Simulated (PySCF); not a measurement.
## Run report: CH2InN, molecular dynamics

CH2InN (InH2(CN)), computed with X3LYP/def2-mTZVPP, RKS, dispersion D3(0), core potentials def2-svp (PySCF 2.14.0).

The geometry comes from this level: GFN2-xTB. Figures and captions count atoms from 1; the log counts them from 0 in places.

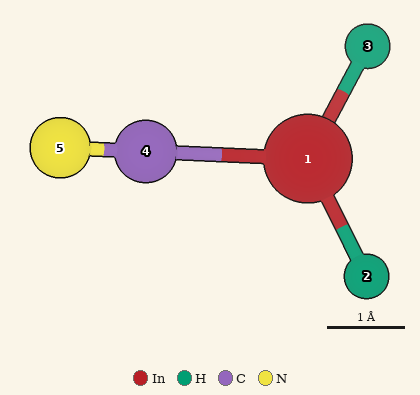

Figure 1. The input geometry (ball-and-stick view, seen at a tilt; atoms are numbered from 1 in the order of the input). Sticks mark near contacts.

Input (calc.py):
```python
# InH2(CN)
import numpy
from pyscf import gto, dft
from pyscf import md

mol = gto.M(
    atom='''
In     0.734801     1.280195     0.002948
H      3.988664     1.121156     0.102896
H     -1.018657     4.027630    -0.047300
C     -1.313681    -2.274115    -0.035621
N     -2.391127    -4.154884    -0.022922
''',
    max_memory=1860,
    charge=0,
    ecp={'In': 'def2-svp'},
    spin=0,
    basis='def2-mtzvpp',
    unit='bohr',
    verbose=0,
)

ks = dft.RKS(mol)
ks.xc = 'x3lyp'
ks = ks.density_fit(auxbasis='def2-universal-jkfit')
ks.disp = 'd3zero'
veloc = md.distributions.MaxwellBoltzmannVelocity(mol, T=300, rng=numpy.random.default_rng(364))
frames = []
dyn = md.integrators.NVTBerendson(ks.nuc_grad_method().as_scanner(), dt=10.3, steps=15, veloc=veloc, T=300, taut=500, incore_anyway=True, frames=frames)
dyn.run()
print('time (au)  E_pot  E_kin  E_tot')
for f in frames:
    print('%8.1f %15.8f %12.8f %15.8f' % (f.time, f.epot, f.ekin, f.etot))
```

Run on 1 thread of AMD EPYC (Zen 5), 24 GiB of memory available, shared host.

Command:
```bash
OMP_NUM_THREADS=1 python calc.py
```

Log:
```
x                y                z
0 In     0.7348010000     1.2801950000     0.0029480000
1 H     3.9886640000     1.1211560000     0.1028960000
2 H    -1.0186570000     4.0276300000    -0.0473000000
3 C    -1.3136810000    -2.2741150000    -0.0356210000
4 N    -2.3911270000    -4.1548840000    -0.0229220000
         x                y                z
0 In    -0.0000368375    -0.0001231657    -0.0000115434
1 H     0.0011363373     0.0003462714     0.0005388248
2 H    -0.0004530385    -0.0014748347    -0.0003690286
3 C    -0.0000505684     0.0000109623    -0.0002223385
4 N     0.0001122180     0.0000030534     0.0004174690
         x                y                z
0 In     0.7344226039     1.2789284748     0.0028293007
1 H     4.0002711407     1.1246550223     0.1084377061
2 H    -1.0233331706     4.0123317816    -0.0511018602
3 C    -1.3141718972    -2.2739504091    -0.0379095391
4 N    -2.3899923879    -4.1548883327    -0.0186244644
         x                y                z
0 In    -0.0000365338    -0.0001228828    -0.0000115092
1 H     0.0011138843     0.0003334484     0.0005373834
2 H    -0.0004566557    -0.0014934635    -0.0003694282
3 C    -0.0000446645     0.0000211114    -0.0002221546
4 N     0.0001080686    -0.0000040317     0.0004172304
         x                y                z
0 In     0.7340485921     1.2776642482     0.0027109707
1 H     4.0116042726     1.1280233176     0.1139633278
2 H    -1.0280617533     3.9968723532    -0.0549083165
3 C    -1.3146008592    -2.2736802135    -0.0401962388
4 N    -2.3889013445    -4.1549670333    -0.0143292057
         x                y                z
0 In    -0.0000359871    -0.0001227158    -0.0000114710
1 H     0.0010832716     0.0003208568     0.0005356778
2 H    -0.0004632663    -0.0015060310    -0.0003699176
3 C    -0.0000385753     0.0000314076    -0.0002219748
4 N     0.0001037829    -0.0000113380     0.0004170145
         x                y                z
0 In     0.7336814330     1.2764010837     0.0025930499
1 H     4.0225816374     1.1312632215     0.1194702473
2 H    -1.0328743607     3.9813143521    -0.0587204903
3 C    -1.3149663743    -2.2733035554    -0.0424812154
4 N    -2.3878549297    -4.1551218438    -0.0100358522
         x                y                z
0 In    -0.0000352035    -0.0001226686    -0.0000114287
1 H     0.0010449257     0.0003084788     0.0005337130
2 H    -0.0004729964    -0.0015124686    -0.0003705233
3 C    -0.0000323775     0.0000417207    -0.0002218059
4 N     0.0000994249    -0.0000187600     0.0004168343
         x                y                z
0 In     0.7333235267     1.2751377144     0.0024755803
1 H     4.0331259947     1.1343768744     0.1249559012
2 H    -1.0378037840     3.9657209221    -0.0625397682
3 C    -1.3152677188    -2.2728209165    -0.0447646444
4 N    -2.3868535474    -4.1553534220    -0.0057439129
         x                y                z
0 In    -0.0000341903    -0.0001227437    -0.0000113821
1 H     0.0009992996     0.0002962964     0.0005314957
2 H    -0.0004859470    -0.0015127514    -0.0003712709
3 C    -0.0000261474     0.0000519210    -0.0002216530
4 N     0.0000950583    -0.0000261925     0.0004167011
         x                y                z
0 In     0.7329771934     1.2738728549     0.0023586058
1 H     4.0431648400     1.1373662240     0.1304177991
2 H    -1.0428837174     3.9501552582    -0.0663677908
3 C    -1.3155049478    -2.2722341064    -0.0470467421
4 N    -2.3858969547    -4.1556613471    -0.0014527982
         x                y                z
0 In    -0.0000329559    -0.0001229423    -0.0000113310
1 H     0.0009468670     0.0002842920     0.0005290348
2 H    -0.0005021912    -0.0015068991    -0.0003721847
3 C    -0.0000199607     0.0000618792    -0.0002215195
4 N     0.0000907457    -0.0000335305     0.0004166236
         x                y                z
0 In     0.7326446642     1.2726052149     0.0022421716
1 H     4.0526306005     1.1402330337     0.1358535401
2 H    -1.0481484696     3.9346801604    -0.0702064365
3 C    -1.3156788913    -2.2715462616    -0.0493277470
4 N    -2.3849842677    -4.1560441203     0.0028381574
         x                y                z
0 In    -0.0000315095    -0.0001232642    -0.0000112754
1 H     0.0008881145     0.0002724487     0.0005263403
2 H    -0.0005217717    -0.0014949787    -0.0003732872
3 C    -0.0000138912     0.0000714692    -0.0002214070
4 N     0.0000865480    -0.0000406718     0.0004166089
         x                y                z
0 In     0.7323280725     1.2713335154     0.0021263239
1 H     4.0614606982     1.1429788825     0.1412608250
2 H    -1.0536326256     3.9193575171    -0.0740578010
3 C    -1.3157911165    -2.2707617840    -0.0516079019
4 N    -2.3841139980    -4.1564992190     0.0071296739
         x                y                z
0 In    -0.0000298611    -0.0001237079    -0.0000112152
1 H     0.0008235343     0.0002607499     0.0005234237
2 H    -0.0005446977    -0.0014771066    -0.0003745988
3 C    -0.0000080090     0.0000805704    -0.0002213155
4 N     0.0000825228    -0.0000475186     0.0004166618
         x                y                z
0 In     0.7320294457     1.2700565026     0.0020111094
1 H     4.0695976067     1.1456051772     0.1466374652
2 H    -1.0593706968     3.9042478209    -0.0779241718
3 C    -1.3158438983    -2.2698862960    -0.0538874363
4 N    -2.3832840784    -4.1570231312     0.0114225023
         x                y                z
0 In    -0.0000280216    -0.0001242702    -0.0000111503
1 H     0.0007536226     0.0002491801     0.0005202969
2 H    -0.0005709428    -0.0014534477    -0.0003761372
3 C    -0.0000023812     0.0000890674    -0.0002212430
4 N     0.0000787247    -0.0000539774     0.0004167848
         x                y                z
0 In     0.7317506967     1.2687729640     0.0018965748
1 H     4.0769888673     1.1481131632     0.1519813882
2 H    -1.0653967320     3.8894096603    -0.0818079961
3 C    -1.3158401803    -2.2689265776    -0.0561665477
4 N    -2.3824918984    -4.1576114062     0.0157174000
         x                y                z
0 In    -0.0000260026    -0.0001249468    -0.0000110809
1 H     0.0006788750     0.0002377248     0.0005169727
2 H    -0.0006004416    -0.0014242174    -0.0003779168
3 C     0.0000029297     0.0000968518    -0.0002211861
4 N     0.0000752047    -0.0000599601     0.0004169782
         x                y                z
0 In     0.7314936152     1.2674817449     0.0017827664
1 H     4.0835870740     1.1505039337     0.1572906377
2 H    -1.0717439005     3.8748992030    -0.0857118427
3 C    -1.3157835263    -2.2678904871    -0.0584453834
4 N    -2.3817343480    -4.1582587199     0.0200151048
         x                y                z
0 In    -0.0000238166    -0.0001257312    -0.0000110071
1 H     0.0005997846     0.0002263705     0.0005134635
2 H    -0.0006330875    -0.0013896813    -0.0003799481
3 C     0.0000078662     0.0001038238    -0.0002211397
4 N     0.0000720088    -0.0000653860     0.0004172399
         x                y                z
0 In     0.7312598595     1.2661817666     0.0016697296
1 H     4.0893498428     1.1527784395     0.1625633696
2 H    -1.0784440484     3.8607696843    -0.0896383561
3 C    -1.3156780655    -2.2667868713    -0.0607240219
4 N    -2.3810078673    -4.1589589488     0.0243163074
         x                y                z
0 In    -0.0000214770    -0.0001266156    -0.0000109289
1 H     0.0005168406     0.0002151046     0.0005097814
2 H    -0.0006687302    -0.0013501541    -0.0003822369
3 C     0.0000123764     0.0001098927    -0.0002210969
4 N     0.0000691783    -0.0000701818     0.0004175650
         x                y                z
0 In     0.7310509480     1.2648720448     0.0015575083
1 H     4.0942397798     1.1549374980     0.1677978444
2 H    -1.0855272339     3.8470709042    -0.0935902049
3 C    -1.3155284329    -2.2656254665    -0.0630024553
4 N    -2.3803085009    -4.1597052515     0.0286216215
         x                y                z
0 In    -0.0000189979    -0.0001275903    -0.0000108466
1 H     0.0004305286     0.0002039151     0.0005059377
2 H    -0.0007071743    -0.0013059986    -0.0003847839
3 C     0.0000164146     0.0001149782    -0.0002210490
4 N     0.0000667487    -0.0000742825     0.0004179460
         x                y                z
0 In     0.7308682499     1.2635517091     0.0014461448
1 H     4.0982244578     1.1569818031     0.1729924151
2 H    -1.0930212447     3.8338487416    -0.0975700224
3 C    -1.3153397058    -2.2644167919    -0.0652805711
4 N    -2.3796319559    -4.1604901566     0.0329315537
         x                y                z
0 In    -0.0000163943    -0.0001286437    -0.0000107604
1 H     0.0003413315     0.0001927911     0.0005019425
2 H    -0.0007481778    -0.0012576230    -0.0003875838
3 C     0.0000199413     0.0001190104    -0.0002209859
4 N     0.0000647501    -0.0000776320     0.0004183724
         x                y                z
0 In     0.7307129754     1.2622200221     0.0013356790
1 H     4.1012764136     1.1589119354     0.1781455151
2 H    -1.1009511059     3.8211446913    -0.1015803422
3 C    -1.3151173376    -2.2631720374    -0.0675581350
4 N    -2.3789736625    -4.1613056547     0.0372464722
         x                y                z
0 In    -0.0000136822    -0.0001297625    -0.0000106707
1 H     0.0002497319     0.0001817226     0.0004978049
2 H    -0.0007914519    -0.0012054783    -0.0003906251
3 C     0.0000229237     0.0001219309    -0.0002208959
4 N     0.0000632061    -0.0000801834     0.0004188307
time (au)  E_pot  E_kin  E_tot
     0.0   -284.14990074   0.00751240   -284.14238834
    10.3   -284.14988556   0.00748925   -284.14239631
    20.6   -284.14984623   0.00744246   -284.14240377
    30.9   -284.14978473   0.00737449   -284.14241024
    41.2   -284.14970341   0.00728814   -284.14241527
    51.5   -284.14960497   0.00718647   -284.14241851
    61.8   -284.14949237   0.00707275   -284.14241962
    72.1   -284.14936877   0.00695039   -284.14241838
    82.4   -284.14923748   0.00682288   -284.14241460
    92.7   -284.14910193   0.00669375   -284.14240818
   103.0   -284.14896557   0.00656648   -284.14239910
   113.3   -284.14883187   0.00644449   -284.14238739
   123.6   -284.14870422   0.00633106   -284.14237316
   133.9   -284.14858586   0.00622926   -284.14235660
   144.2   -284.14847987   0.00614192   -284.14233796
```

Trajectory as extended XYZ (Å, eV, eV/Å), 15 frames, from step=0 to step=14:
```
5
Properties=species:S:1:pos:R:3 step=0 time_fs=0.0 energy=-7732.11270
In    0.3888    0.6774    0.0016
H     2.1107    0.5933    0.0544
H    -0.5391    2.1313   -0.0250
C    -0.6952   -1.2034   -0.0188
N    -1.2653   -2.1987   -0.0121
5
Properties=species:S:1:pos:R:3 step=1 time_fs=0.2 energy=-7732.11229
In    0.3886    0.6768    0.0015
H     2.1169    0.5951    0.0574
H    -0.5415    2.1232   -0.0270
C    -0.6954   -1.2033   -0.0201
N    -1.2647   -2.1987   -0.0099
5
Properties=species:S:1:pos:R:3 step=2 time_fs=0.5 energy=-7732.11122
In    0.3884    0.6761    0.0014
H     2.1229    0.5969    0.0603
H    -0.5440    2.1151   -0.0291
C    -0.6957   -1.2032   -0.0213
N    -1.2642   -2.1987   -0.0076
5
Properties=species:S:1:pos:R:3 step=3 time_fs=0.7 energy=-7732.10954
In    0.3882    0.6754    0.0014
H     2.1287    0.5986    0.0632
H    -0.5466    2.1068   -0.0311
C    -0.6958   -1.2030   -0.0225
N    -1.2636   -2.1988   -0.0053
5
Properties=species:S:1:pos:R:3 step=4 time_fs=1.0 energy=-7732.10733
In    0.3881    0.6748    0.0013
H     2.1342    0.6003    0.0661
H    -0.5492    2.0986   -0.0331
C    -0.6960   -1.2027   -0.0237
N    -1.2631   -2.1989   -0.0030
5
Properties=species:S:1:pos:R:3 step=5 time_fs=1.2 energy=-7732.10465
In    0.3879    0.6741    0.0012
H     2.1396    0.6019    0.0690
H    -0.5519    2.0903   -0.0351
C    -0.6961   -1.2024   -0.0249
N    -1.2626   -2.1991   -0.0008
5
Properties=species:S:1:pos:R:3 step=6 time_fs=1.5 energy=-7732.10159
In    0.3877    0.6734    0.0012
H     2.1446    0.6034    0.0719
H    -0.5547    2.0821   -0.0372
C    -0.6962   -1.2021   -0.0261
N    -1.2621   -2.1993    0.0015
5
Properties=species:S:1:pos:R:3 step=7 time_fs=1.7 energy=-7732.09823
In    0.3875    0.6728    0.0011
H     2.1492    0.6048    0.0748
H    -0.5576    2.0740   -0.0392
C    -0.6963   -1.2016   -0.0273
N    -1.2616   -2.1995    0.0038
5
Properties=species:S:1:pos:R:3 step=8 time_fs=2.0 energy=-7732.09465
In    0.3874    0.6721    0.0011
H     2.1535    0.6062    0.0776
H    -0.5606    2.0660   -0.0412
C    -0.6963   -1.2012   -0.0285
N    -1.2612   -2.1998    0.0060
5
Properties=species:S:1:pos:R:3 step=9 time_fs=2.2 energy=-7732.09096
In    0.3872    0.6714    0.0010
H     2.1574    0.6076    0.0804
H    -0.5638    2.0582   -0.0433
C    -0.6963   -1.2007   -0.0297
N    -1.2608   -2.2001    0.0083
5
Properties=species:S:1:pos:R:3 step=10 time_fs=2.5 energy=-7732.08725
In    0.3871    0.6707    0.0009
H     2.1609    0.6088    0.0832
H    -0.5671    2.0505   -0.0454
C    -0.6963   -1.2001   -0.0309
N    -1.2604   -2.2005    0.0106
5
Properties=species:S:1:pos:R:3 step=11 time_fs=2.7 energy=-7732.08362
In    0.3870    0.6700    0.0009
H     2.1640    0.6100    0.0860
H    -0.5707    2.0430   -0.0474
C    -0.6962   -1.1995   -0.0321
N    -1.2600   -2.2008    0.0129
5
Properties=species:S:1:pos:R:3 step=12 time_fs=3.0 energy=-7732.08014
In    0.3869    0.6693    0.0008
H     2.1666    0.6112    0.0888
H    -0.5744    2.0358   -0.0495
C    -0.6961   -1.1989   -0.0333
N    -1.2596   -2.2012    0.0151
5
Properties=species:S:1:pos:R:3 step=13 time_fs=3.2 energy=-7732.07692
In    0.3868    0.6686    0.0008
H     2.1687    0.6122    0.0915
H    -0.5784    2.0288   -0.0516
C    -0.6960   -1.1983   -0.0345
N    -1.2592   -2.2016    0.0174
5
Properties=species:S:1:pos:R:3 step=14 time_fs=3.5 energy=-7732.07404
In    0.3867    0.6679    0.0007
H     2.1703    0.6133    0.0943
H    -0.5826    2.0221   -0.0538
C    -0.6959   -1.1976   -0.0357
N    -1.2589   -2.2021    0.0197
```

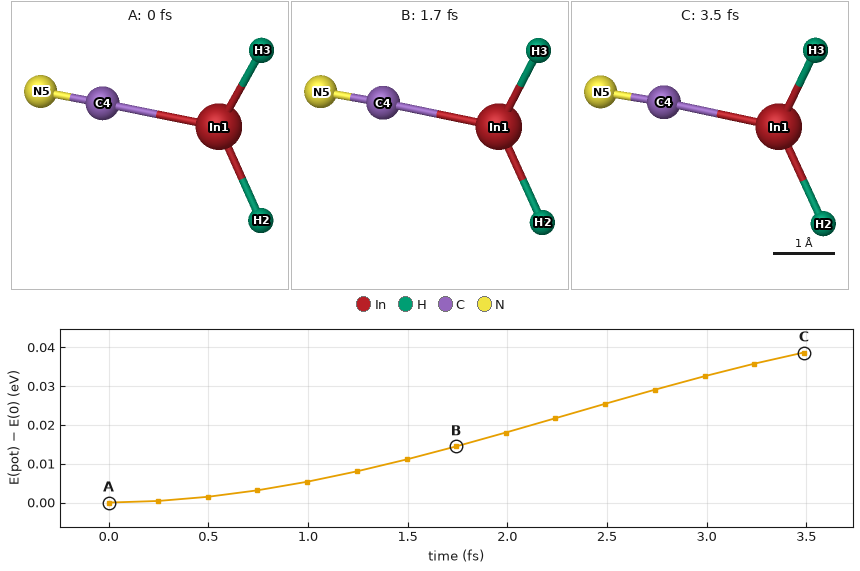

Figure 2. Frames of the molecular dynamics (ball-and-stick, seen at a tilt) above the curves, on which the letters mark them. The trajectory kept here has 15 frames over 3.488 fs. The potential energy ends 0.039 eV above its first value. After an unweighted best fit of the last frame on the first, the root-mean-square displacement is 0.06 Å.

Results in brief:

- outcome: finished
- trajectory: 15 frames kept, 3.488 fs
- basis functions (step not recorded): 89
- wall time: 42 s
- peak memory: 0.86 GiB

Notes:

So short a trajectory is not equilibrated.
